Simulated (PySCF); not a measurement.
ZrH2SO2: single-point calculation

ZrH2SO2, computed with RKS-based PBE0, Zr def2-SVP with ECP28, S def2-SVP, O def2-SVP, H def2-SVP; non-relativistic Hamiltonian with a scalar-relativistic core potential; density fitting (PySCF 2.14.0).

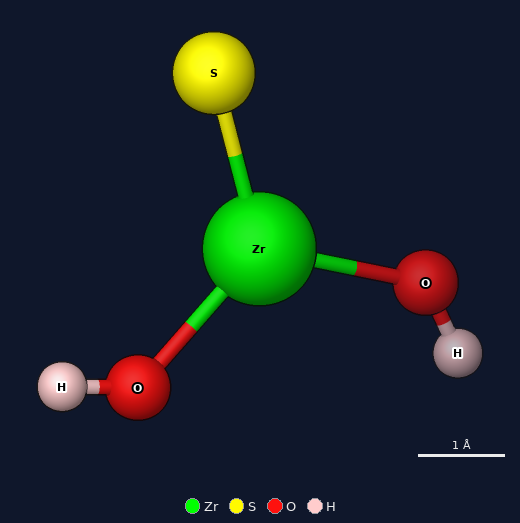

Fig. 1: The input geometry (ball-and-stick view, seen at a tilt). Sticks mark near contacts.

### Input file
```python
from pyscf import gto, scf, dft
mol = gto.M(atom='''
Zr     0.000000     0.000000     0.000000
S     -1.105000    -1.913900     0.000000
O      2.170000     0.000000     0.000000
O     -1.085000     1.879300     0.000000
H      2.787100    -0.735400     0.000000
H     -0.756700     2.781400     0.000000''',
    basis={'Zr': 'def2-SVP', 'S': 'def2-SVP', 'O': 'def2-SVP', 'H': 'def2-SVP'},
    ecp={'Zr': 'def2-SVP'},
    charge=0, spin=0)
mf = dft.RKS(mol, xc='PBE0')
mf.grids.atom_grid = (50, 194)
aux = {'Zr': 'def2-universal-JKFIT', 'S': 'def2-universal-JKFIT', 'O': 'def2-universal-JKFIT', 'H': 'def2-universal-JKFIT'}
mf = mf.density_fit(auxbasis=aux)
mf.conv_tol = 1e-08
mf.diis_space = 10
mf.max_cycle = 60
mf.init_guess = 'minao'
mf.verbose = 4
mf.kernel()
```

The script is an equivalent of the set-up of the self-consistent field. The run itself was carried out by a driver, which started from the orbitals of the step before it where there was one and computed the further properties.

Hardware: 2 threads of Intel Xeon @ 2.50GHz (Skylake/Cascade Lake), 189 GiB of memory available, shared host.

Launch command:
```bash
OMP_NUM_THREADS=2 python axn.py task.json out
```

### What the program printed
```
init E= -590.192422458873
  HOMO = -0.518133870684591  LUMO = -0.438516010011825  gap/eV = 2.16651
cycle= 1 E= -595.881813296159  delta_E= -5.69  |g|= 1.48  |ddm|= 4.36
  HOMO = -0.0401975571514094  LUMO = 0.000287366800037603  gap/eV = 1.10165
cycle= 2 E= -595.086501978569  delta_E= 0.795  |g|= 2.19  |ddm|= 3.81
  HOMO = -0.239879605346715  LUMO = -0.0889274443136614  gap/eV = 4.10762
cycle= 3 E= -596.42249670164  delta_E= -1.34  |g|= 0.375  |ddm|= 2.54
  HOMO = -0.26104176720662  LUMO = -0.154158492655853  gap/eV = 2.90844
cycle= 4 E= -596.388002012086  delta_E= 0.0345  |g|= 0.524  |ddm|= 0.816
  HOMO = -0.276310043375478  LUMO = -0.126085059701182  gap/eV = 4.08783
cycle= 5 E= -596.45928362318  delta_E= -0.0713  |g|= 0.0706  |ddm|= 0.479
  HOMO = -0.262693004025624  LUMO = -0.121294337833099  gap/eV = 3.84765
cycle= 6 E= -596.460841122735  delta_E= -0.00156  |g|= 0.0129  |ddm|=  0.1
  HOMO = -0.26436924566116  LUMO = -0.121447272985016  gap/eV = 3.88910
cycle= 7 E= -596.460883235694  delta_E= -4.21e-05  |g|= 0.00616  |ddm|= 0.0157
  HOMO = -0.26468903927426  LUMO = -0.121545852814869  gap/eV = 3.89512
cycle= 8 E= -596.46089023282  delta_E= -7e-06  |g|= 0.00221  |ddm|= 0.00571
  HOMO = -0.264631424801921  LUMO = -0.121598712853547  gap/eV = 3.89212
cycle= 9 E= -596.460891341253  delta_E= -1.11e-06  |g|= 0.000487  |ddm|= 0.00189
  HOMO = -0.264600444428127  LUMO = -0.121609876745865  gap/eV = 3.89097
cycle= 10 E= -596.460891432943  delta_E= -9.17e-08  |g|= 7.22e-05  |ddm|= 0.000734
  HOMO = -0.26460028935099  LUMO = -0.121612810854899  gap/eV = 3.89089
cycle= 11 E= -596.460891436196  delta_E= -3.25e-09  |g|= 2.26e-05  |ddm|= 0.000206
  HOMO = -0.264606014789498  LUMO = -0.121611084774337  gap/eV = 3.89109
```

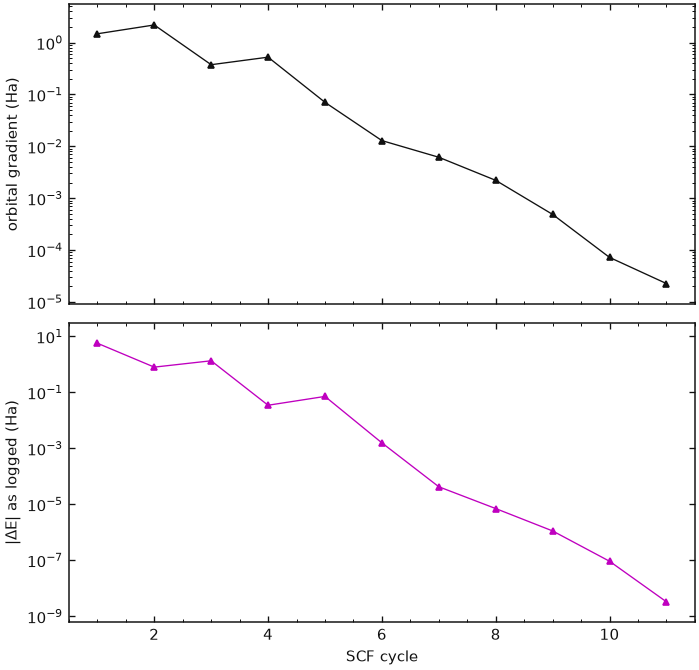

Fig. 2: Convergence of the self-consistent field: orbital gradient and size of the energy change against the SCF cycle. The residual falls almost steadily, with no more than small rises.

```
Extra cycle  E= -596.460891435771  delta_E= 4.25e-10  |g|= 4.93e-05  |ddm|= 8.83e-05
converged SCF energy = -596.460891435771
```

### Key numbers

- outcome: converged
- SCF energy: −596.460891 hartree
- wall time: 60 s (CPU time 44 s)
- peak memory: 0.58 GiB
